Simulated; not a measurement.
# MoTe2 on MoS2: bands of a van der Waals stack

Aim: the bands of MoTe2 on MoS2, sorted by sheet, and how their edges line up. Spin–orbit coupling is left out of the bands unless a step names it.

Main program and level: unnamed code; DFT, r2SCAN, plane-wave PAW, default files, scalar-relativistic, in the first sound run; inputs show where later runs differ.

### Step 1. Starting point

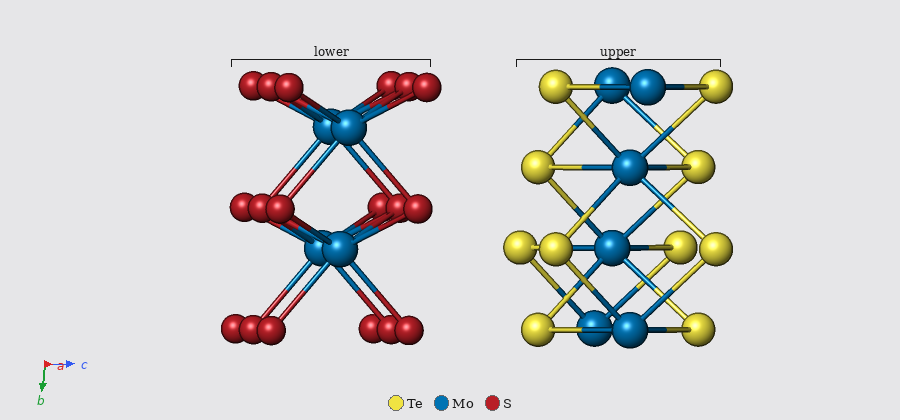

Start, viewed from the side, with the c axis across the page; tellurium yellow, molybdenum blue, sulfur red. Bonds to atoms that aren't drawn are left out. Some periodic images of atoms are drawn too.

The cell holds 21 atoms: 6 Te, 7 Mo and 8 S. Its edges and angles: a = 6.243 Å, b = 6.243 Å, c = 23.811 Å, α = 90.0°, β = 90.0°, γ = 120.0°. It derives from Te2Mo and MoS2. How the cell was made: stack; lower: MoS2; upper: MoTe2; cells lower: 4; cells upper: 3; strain percent: 1.24. Regions: upper, 9 atoms (6 Te and 3 Mo); lower, 12 atoms (8 S and 4 Mo). Vacuum lies along c.

### Step 2. Relaxing the atoms

Levels and vacuum steps follow bond lengths, so the atoms are relaxed first. A dipole correction cancels the field between unlike faces. A dispersion term is on, which sets the spacing of the sheets.

input.yaml

```yaml
crystal:
  lattice:
    - [6.2432520603, 0.0, 0.0]
    - [-3.1216260302, 5.4068148865, 0.0]
    - [0.0, 0.0, 23.8111240139]
  atoms:
    - { symbol: Te, position: [0.333333333, 0.333333334, 0.706019758] }
    - { symbol: Te, position: [0.666666667, 0.0, 0.706019758] }
    - { symbol: Te, position: [0.0, 0.666666667, 0.706019758] }
    - { symbol: Mo, position: [0.0, 0.0, 0.630845356] }
    - { symbol: Mo, position: [0.333333333, 0.666666667, 0.630845356] }
    - { symbol: Mo, position: [0.666666667, 0.333333333, 0.630845356] }
    - { symbol: Te, position: [0.333333333, 0.333333334, 0.555670954] }
    - { symbol: Te, position: [0.666666667, 0.0, 0.555670954] }
    - { symbol: Te, position: [0.0, 0.666666667, 0.555670954] }
    - { symbol: S, position: [0.0, 0.0, 0.423379846] }
    - { symbol: S, position: [0.0, 0.5, 0.423379846] }
    - { symbol: S, position: [0.5, 0.0, 0.423379846] }
    - { symbol: S, position: [0.5, 0.5, 0.423379846] }
    - { symbol: Mo, position: [0.333333334, 0.166666666, 0.358550902] }
    - { symbol: Mo, position: [0.333333334, 0.666666666, 0.358550902] }
    - { symbol: Mo, position: [0.833333334, 0.166666666, 0.358550902] }
    - { symbol: Mo, position: [0.833333334, 0.666666666, 0.358550902] }
    - { symbol: S, position: [0.0, 0.0, 0.293980242] }
    - { symbol: S, position: [0.0, 0.5, 0.293980242] }
    - { symbol: S, position: [0.5, 0.0, 0.293980242] }
    - { symbol: S, position: [0.5, 0.5, 0.293980242] }
kpoints:
  mp_grid: { grid: [6, 6, 1] }
scf:
  occupations: { method: fermi_dirac, width: 0.02 }
  n_extra_bands: 16
hamiltonian:
  xc: r2scan
  pseudopotentials: { kind: paw }
  dispersion: d3bj
output:
  forces: true
  write_potential: true
  volumetric_format: []
efield:
  axis: 3
  dipole_correction: true
relax:
  f_tol: 0.03
  max_steps: 45
```

Command:

```bash
dft run input.yaml --threads 4 --pin off --max-ram 14336MiB --backend cpu --events-out ev --progress --plain --runs-dir out
```

Numbers of over 12 decimals in the logs are rounded to 6 here.

Output:

```text
Warning: the engine holds no damping parameters fitted to this dispersion correction and functional, so the run takes those fitted to r2scan beside the three-body term, which d3bj leaves out (hamiltonian.dispersion, under Limitations)
scf.n_extra_bands = 16 over 121 filled bands (N_el = 242.0): the run solves 137 bands
Engine: dft, aarch64-unknown-linux-gnu
Pseudopotentials: kind: paw
Pseudopotential: Te, paw, valence charge 16, recommended cutoff 500 eV (meta_gga), Te.paw
Pseudopotential: Mo, paw, valence charge 14, recommended cutoff 500 eV (meta_gga), Mo.paw
Pseudopotential: S, paw, valence charge 6, recommended cutoff 500 eV (meta_gga), S.paw
Functional definition: r2SCAN
  parameter k0 = 0.174
  parameter k1 = 0.065
  parameter a1 = 4.9479
  exchange = r2scan_x(k0 = k0, k1 = k1, a1 = a1)
  correlation = r2scan_c
Crystal: 21 atoms, lattice volume = 803.771 Å³
Basis set: ecut = 500 eV, 20367 PW (Γ), exchange–correlation on 192×192×720 points (64 copies of the dense FFT grid, shifted against one another)
Bands: 137, of which v1, the nominal top of the filled ones, is band 121 counted from 1 (120 counted from 0)
Symmetry: 3 space group operations
Space group: P3 (ITA 143), of the structure as read, at distance tolerance 9.3e-5 Å
k-points: 8 of 36 (time reversal used)
Non-local potential: Te, projectors of the file, l = 0: 2, l = 1: 2, l = 2: 2, l = 3: 2
Non-local potential: Mo, projectors of the file, l = 0: 3, l = 1: 2, l = 2: 2, l = 3: 1
Non-local potential: S, projectors of the file, l = 0: 2, l = 1: 2, l = 2: 2
PAW form: soft (Blöchl's): semilocal exchange-correlation on the pseudo side does not see the compensation charge
PAW frozen core: Te, regenerated for the run's functional (the file was generated under x = pbe(κ = 0.804, μ = 0.219515), c = pbe(β = 0.066725))
PAW frozen core: Mo, regenerated for the run's functional (the file was generated under x = pbe(κ = 0.804, μ = 0.219515), c = pbe(β = 0.066725))
PAW frozen core: S, regenerated for the run's functional (the file was generated under x = pbe(κ = 0.804, μ = 0.219515), c = pbe(β = 0.066725))
PAW one-centre angular grid: Te, 590 points (default); XC on 160 Gauss nodes
PAW one-centre angular grid: Mo, 590 points (default); XC on 160 Gauss nodes
PAW one-centre angular grid: S, 302 points (default); XC on 160 Gauss nodes
Initial density: superposition of atomic densities (neutral atoms: chi_scale 0, normalization atom), corrected by the library's trained network
Initial wavefunctions: pseudopotential atomic-orbital guess
Functional: x = r2scan, c = r2scan; τ floored in thin density (d = 2e-4 eV/Å³)
SCF iter   1: F=—  HF=-84005.789439 eV  |F-HF|=—  |Δ(HF+E_count)|=         —  Δρ=6.67e-3  dr2=7.75e-1  dr2_τ=2.75e-1  ethr=1.77e-3  p=0.159 e·Å  D=3.57e-2 V/Å  ΔV_dip=-0.85 eV  dr2_dipole=1.14e-1  V_vac-E_F(+/−)=4.17/5.03 eV  ⟨swp⟩=7.9  Hψ=4766  notcnv=0  defer=3
efield: sawtooth ramp at fractional position 0.9500 (placed from the atoms, in the widest stretch of the axis that holds none; the zero of the levels goes with the place), width 0.1000; the density the first Hamiltonian is built on has a dipole p = 0.159 e·Å; the dipole correction subtracts the counter field D = 3.57e-2 V/Å, which shifts the + side's vacuum level by -0.85 eV against the − side's; the planar-averaged density in the ramp window peaks in size at 6.2e-5 e/Å³
preconditioner: auto → Resta (q_TF=auto, 2.234 Å⁻¹)  ε∞=4.9  [insulator: Δε(μ)=0.786 eV  Ē_g=7.420 eV  σ=0.020 eV  W_gap=1.00  n_scr=148 (ndim 8)  ℏωp=14.7 eV  f_vac=0.449  D(μ)=0.00/eV (n_scr^D=0)  ε∞_Penn≈4.9  vacuum switching on, ρ_ref=4.0e-3 e/Å³]
SCF iter   2: F=—  HF=-84006.015503 eV  |F-HF|=—  |Δ(HF+E_count)|=   2.26e-1  Δρ=3.97e-3  dr2=2.11e-1  dr2_τ=2.82e-2  ethr=3.20e-4  p=0.052 e·Å  D=1.17e-2 V/Å  ΔV_dip=-0.28 eV  dr2_dipole=1.07e-3  V_vac-E_F(+/−)=4.67/4.95 eV  ⟨swp⟩=3.1  Hψ=1785  notcnv=0  defer=74
SCF iter   3: F=—  HF=-84006.012216 eV  |F-HF|=—  |Δ(HF+E_count)|=   3.29e-3  Δρ=2.40e-3  dr2=3.74e-2  dr2_τ=2.65e-3  ethr=8.73e-5  p=0.060 e·Å  D=1.35e-2 V/Å  ΔV_dip=-0.32 eV  dr2_dipole=1.92e-3  V_vac-E_F(+/−)=4.50/4.82 eV  ⟨swp⟩=3.0  Hψ=1484  notcnv=0  defer=74
SCF iter   4: F=—  HF=-84006.027671 eV  |F-HF|=—  |Δ(HF+E_count)|=   1.55e-2  Δρ=1.43e-3  dr2=4.58e-2  dr2_τ=3.12e-3  ethr=1.55e-5  p=0.047 e·Å  D=1.05e-2 V/Å  ΔV_dip=-0.25 eV  dr2_dipole=2.89e-3  V_vac-E_F(+/−)=4.53/4.78 eV  ⟨swp⟩=3.1  Hψ=1845  notcnv=0  defer=74
SCF iter   5: F=—  HF=-84006.026533 eV  |F-HF|=—  |Δ(HF+E_count)|=   1.14e-3  Δρ=6.25e-4  dr2=8.17e-3  dr2_τ=7.96e-4  ethr=1.55e-5  p=0.030 e·Å  D=6.69e-3 V/Å  ΔV_dip=-0.16 eV  dr2_dipole=5.88e-6  V_vac-E_F(+/−)=4.55/4.71 eV  ⟨swp⟩=3.8  Hψ=1396  notcnv=0  defer=74
SCF iter   6: F=—  HF=-84006.025786 eV  |F-HF|=—  |Δ(HF+E_count)|=   7.47e-4  Δρ=2.22e-4  dr2=4.95e-4  dr2_τ=4.16e-5  ethr=3.37e-6  p=0.027 e·Å  D=6.15e-3 V/Å  ΔV_dip=-0.15 eV  dr2_dipole=1.27e-5  V_vac-E_F(+/−)=4.55/4.70 eV  ⟨swp⟩=2.2  Hψ=1479  notcnv=0  defer=62
SCF iter   7: F=—  HF=-84006.026076 eV  |F-HF|=—  |Δ(HF+E_count)|=   2.89e-4  Δρ=1.07e-4  dr2=1.40e-4  dr2_τ=9.29e-6  ethr=2.05e-7  p=0.028 e·Å  D=6.27e-3 V/Å  ΔV_dip=-0.15 eV  dr2_dipole=7.84e-6  V_vac-E_F(+/−)=4.54/4.69 eV  ⟨swp⟩=2.4  Hψ=1551  notcnv=0  defer=62
SCF iter   8: F=—  HF=-84006.026158 eV  |F-HF|=—  |Δ(HF+E_count)|=   8.27e-5  Δρ=4.66e-5  dr2=3.09e-5  dr2_τ=1.45e-6  ethr=5.77e-8  p=0.027 e·Å  D=6.03e-3 V/Å  ΔV_dip=-0.14 eV  dr2_dipole=6.64e-7  V_vac-E_F(+/−)=4.55/4.69 eV  ⟨swp⟩=2.0  Hψ=1471  notcnv=0  defer=62
SCF iter   9: F=—  HF=-84006.026184 eV  |F-HF|=—  |Δ(HF+E_count)|=   2.57e-5  Δρ=3.48e-5  dr2=2.66e-5  dr2_τ=1.90e-6  ethr=9.30e-9  p=0.026 e·Å  D=5.87e-3 V/Å  ΔV_dip=-0.14 eV  dr2_dipole=8.23e-9  V_vac-E_F(+/−)=4.55/4.69 eV  ⟨swp⟩=13.0  Hψ=11028  notcnv=0
SCF iter  10: F=-84006.026177 eV  HF=-84006.026184 eV  |F-HF|=7.35e-6  |Δ(HF+E_count)|=   2.68e-7  Δρ=2.41e-5  dr2=1.19e-5  dr2_τ=9.69e-7  ethr=9.30e-9  p=0.026 e·Å  D=5.88e-3 V/Å  ΔV_dip=-0.14 eV  dr2_dipole=9.88e-8  V_vac-E_F(+/−)=4.55/4.69 eV  ⟨swp⟩=10.1  Hψ=9184  notcnv=0
SCF 1 converged in 10 iterations: F = -84006.026177 eV  dr2 = 1.19e-5
  greatest PAW one-centre occupation: 0.997 electrons in one spin orbital (limit 2), on the Te atom at site 7 (counted from 0), in its partial waves of l = 2
relax step   1: F+E_penalty+E_count = -84006.02617656 eV  Δ(F+E_penalty+E_count) = +0.000e0 eV  max|allowed force component| = 7.034e-1 eV/Å  Δτ_max = 0.0000 Å  (10 SCF iters, dr2 threshold 2.25e-5 eV, accepted)
Initial density: handed on by an earlier stage of this run
[...]
SCF 5 converged in 12 iterations: F = -84006.298215 eV  dr2 = 8.74e-8
relax step   5: F+E_penalty+E_count = -84006.29821490 eV  Δ(F+E_penalty+E_count) = -1.027e-2 eV  max|allowed force component| = 2.261e-2 eV/Å  Δτ_max = 0.0550 Å  (12 SCF iters, accepted)
NSCF: frozen V_eff on 8 k-points
the band table was solved once a step of the walk had ended and its energy, with any forces and stress, was formed, with the checks that follow a solve (5122 applications of the Hamiltonian). They found nothing against the state; the energy, forces and stress were not computed again (output.eigenvalues in the input reference)
iter 1 solved again at ethr=3.62e-11 eV; its pass at ethr=3.10e-3 eV (dr2=8.76e-8 eV) is discarded
SCF iter   1: F=—  HF=-84006.298215 eV  |F-HF|=—  |Δ(HF+E_count)|=         —  Δρ=2.12e-6  dr2=8.74e-8  dr2_τ=3.68e-9  ethr=3.62e-11  p=0.020 e·Å  D=4.50e-3 V/Å  ΔV_dip=-0.11 eV  dr2_dipole=5.24e-10  V_vac-E_F(+/−)=4.61/4.72 eV  ⟨swp⟩=1.0  Hψ=3176  notcnv=0
efield: sawtooth ramp at fractional position 0.9500 (kept from the solve that this one continues, or follows in the run), width 0.1000; the density the first Hamiltonian is built on has a dipole p = 0.020 e·Å; the dipole correction subtracts the counter field D = 4.50e-3 V/Å, which shifts the + side's vacuum level by -0.11 eV against the − side's; the planar-averaged density in the ramp window peaks in size at 5.8e-6 e/Å³
preconditioner: auto → Resta (q_TF=auto, 2.234 Å⁻¹)  ε∞=5.0  [insulator: Δε(μ)=1.015 eV  Ē_g=7.315 eV  σ=0.020 eV  W_gap=1.00  n_scr=148 (ndim 8)  ℏωp=14.7 eV  f_vac=0.433  D(μ)=0.00/eV (n_scr^D=0)  ε∞_Penn≈5.0  vacuum switching on, ρ_ref=3.9e-3 e/Å³]
SCF iter   2: F=—  HF=-84006.298215 eV  |F-HF|=—  |Δ(HF+E_count)|=   3.40e-8  Δρ=2.60e-6  dr2=1.61e-7  dr2_τ=1.27e-8  ethr=3.61e-11  p=0.020 e·Å  D=4.50e-3 V/Å  ΔV_dip=-0.11 eV  dr2_dipole=4.41e-10  V_vac-E_F(+/−)=4.61/4.72 eV  ⟨swp⟩=11.9  Hψ=7769  notcnv=0
SCF iter   3: F=-84006.298215 eV  HF=-84006.298215 eV  |F-HF|=2.12e-8  |Δ(HF+E_count)|=   3.39e-9  Δρ=1.19e-6  dr2=3.30e-8  dr2_τ=1.76e-9  ethr=3.61e-11  p=0.020 e·Å  D=4.50e-3 V/Å  ΔV_dip=-0.11 eV  dr2_dipole=5.87e-11  V_vac-E_F(+/−)=4.61/4.72 eV  ⟨swp⟩=9.1  Hψ=7238  notcnv=0
SCF 6 converged in 3 iterations: F = -84006.298215 eV  dr2 = 3.30e-8
NSCF: frozen V_eff on 8 k-points
the band table was solved once a step of the walk had ended and its energy, with any forces and stress, was formed, with the checks that follow a solve (4244 applications of the Hamiltonian). They found nothing against the state; the energy, forces and stress were not computed again (output.eigenvalues in the input reference)
WARN: The output density's exchange-correlation potential varies sharply where the density is thin. Do not read a vacuum level from v_tot or v_xc, or from such a field of the output density. On a cell that repeats whose density bears no net charge and no dipole along the vacuum's axis use v_es (v_loc + v_h of the components); under efield.dipole_correction with no amplitude use v_es + v_field, which holds any externa [...]
SCF converged after 3 iterations
Free energy (F): -84006.298215 eV
Harris-Foulkes:  -84006.298215 eV  (|F-HF|=2.12e-8)
Internal energy: -84006.298215 eV  (E = F + TS)
E sigma→0 (E₀):  -84006.298215 eV
Fermi energy:    4.491106 eV
Dipole field:    D = 0.004504 V/Å  (p = 0.020006 e·Å, saw-weighted, corrected)
Work function:   Φ+ = 4.6115 eV   Φ− = 4.7188 eV
Levels:          The Fermi level and band energies are counted from a zero that moves with the ramp; work functions are not
--- Per-component energies (eV) ---
  E_band       = -4385.672026
  E_kinetic    = 5030.335938
  E_local      = -155710.692586  (includes V_loc(G=0)·N_el)
  E_nonlocal   = -636.182017
  E_hartree    = 76682.480607
  E_xc         = -2678.599047
  E_vxc        = -3225.366200  (∫ρ·V_xc dr)
  E_paw        = -55517.279636  (= ΣΔE_a)
  E_vpaw       = -3403.825879  (= ΣTr[D̂ρ^β])
  E_aug_tail   = -0.000194  (compensation charges beyond the density's cutoff)
  E_vtau       = 195.565275  (kinetic-family band-sum trace: ∫τ·v_τ [+ j·A + Jᵃ·Aᵃ] dr)
  E_efield     = 0.000045  (sawtooth field / dipole correction)
  E_vefield    = -0.419077  (∫n·V_field dr)
  E_ewald      = 48828.037894
  E_disp       = -3.681793  (pairwise vdW)
  E_core_change = -0.717427  (= ΣΔE_core)
  E_smearing   = -0.000000  (= −TS)
  E_closure    = 0.000000  (closes the sum)
  Σ components = -84006.298215   (vs F -84006.298215, Δ=0.00e0)
--- Forces (eV/Å), atoms counted from 1 ---
  atom   1  Te    -0.00069389    -0.00109679     0.00083620
  atom   2  Te     0.00129679    -0.00005253     0.00083620
  atom   3  Te    -0.00060291     0.00114932     0.00083620
  atom   4  Mo     0.00000000     0.00000000     0.00359912
  atom   5  Mo     0.00000000     0.00000000    -0.01159600
  atom   6  Mo     0.00000000     0.00000000    -0.01210862
  atom   7  Te    -0.00036652    -0.00056195     0.02105610
  atom   8  Te     0.00066992    -0.00003644     0.02105610
  atom   9  Te    -0.00030340     0.00059839     0.02105610
  atom  10  S     -0.00000000     0.00000000    -0.01240898
  atom  11  S      0.00276375    -0.00590825    -0.01272584
  atom  12  S     -0.00649857     0.00056065    -0.01272584
  atom  13  S      0.00373482     0.00534760    -0.01272584
  atom  14  Mo    -0.00170068     0.00485300     0.01527065
  atom  15  Mo     0.00000000    -0.00000000     0.02260005
  atom  16  Mo    -0.00335248    -0.00389933     0.01527065
  atom  17  Mo     0.00505316    -0.00095367     0.01527065
  atom  18  S     -0.00000000    -0.00000000    -0.02104378
  atom  19  S     -0.00035591     0.00064588    -0.01414180
  atom  20  S      0.00073730    -0.00001471    -0.01414180
  atom  21  S     -0.00038140    -0.00063117    -0.01414180
  max |Σ_I F_I| component: 7.23e-5 eV/Å
--- Band table (eV; the first three rows and the last of 8) ---
  k-point 0: bands = [... 117 lower, 3.1136, 3.8914, 3.9816, 3.9816, 4.9962, 5.0063, 5.7152, 5.7152, ... 12 higher]
  k-point 1: bands = [... 117 lower, 3.3077, 3.7759, 3.8254, 3.8355, 5.2000, 5.2551, 5.6555, 5.6782, ... 12 higher]
  k-point 2: bands = [... 117 lower, 3.3768, 3.5100, 3.5668, 3.6758, 5.3810, 5.4056, 5.5391, 5.5688, ... 12 higher]
  k-point 7: bands = [... 117 lower, 3.0765, 3.0959, 3.1014, 3.1288, 5.1052, 5.1259, 5.1304, 5.1304, ... 12 higher]
--- Relaxed structure (5 steps of the walk, 4 accepted, 0 SCFs on fresh bases) ---
  F+E_penalty+E_count = -84006.29821490 eV   max|allowed force component| = 2.261e-2 eV/Å
  atoms:
    - { symbol: Te, position: [0.334021, 0.334045, 0.714442] }
    - { symbol: Te, position: [0.665955, -2.499122335135429e-5, 0.714442] }
    - { symbol: Te, position: [2.4991223351311653e-5, 0.665979, 0.714442] }
    - { symbol: Mo, position: [-1.773979903285296e-18, 5.3496242569076925e-17, 0.640440] }
    - { symbol: Mo, position: [0.333333, 0.666667, 0.639881] }
    - { symbol: Mo, position: [0.666667, 0.333333, 0.639911] }
    - { symbol: Te, position: [0.331483, 0.331363, 0.565716] }
    - { symbol: Te, position: [0.668637, 0.000120751, 0.565716] }
    - { symbol: Te, position: [-0.000120751, 0.668517, 0.565716] }
    - { symbol: S, position: [-1.773979903285296e-18, 5.3496242569076925e-17, 0.418011] }
    - { symbol: S, position: [-5.2188930727753435e-5, 0.498620, 0.417574] }
    - { symbol: S, position: [0.498672, 5.218893072773649e-5, 0.417574] }
    - { symbol: S, position: [0.501380, 0.501328, 0.417574] }
    - { symbol: Mo, position: [0.333226, 0.167232, 0.351721] }
    - { symbol: Mo, position: [0.333333, 0.666667, 0.351635] }
    - { symbol: Mo, position: [0.832768, 0.165994, 0.351721] }
    - { symbol: Mo, position: [0.834006, 0.666774, 0.351721] }
    - { symbol: S, position: [-1.773979903285296e-18, 5.3496242569076925e-17, 0.285818] }
    - { symbol: S, position: [-0.000104069, 0.499403, 0.285732] }
    - { symbol: S, position: [0.499507, 0.000104069, 0.285732] }
    - { symbol: S, position: [0.500597, 0.500493, 0.285732] }
```

The job ended after 5.4 min (4 threads of Arm Neoverse V2, shared host; peak memory 4.4 GiB).

(Part 1 of 4 ends here.)

[Logs are printed without paths, hosts, clocks, repeated set-up lines and the standing remarks that a program may print on its own settings, such as how far it seeks lower states.]

[Hosts, paths, dates, database ids (printed as entryN), source tags and the programs' standing remarks are cut or masked in the printed files.]

[Maps of the electrostatic potential energy from the program leave out the sawtooth potential of an applied field or a dipole correction, so their vacuum need not be flat; work functions include it.]
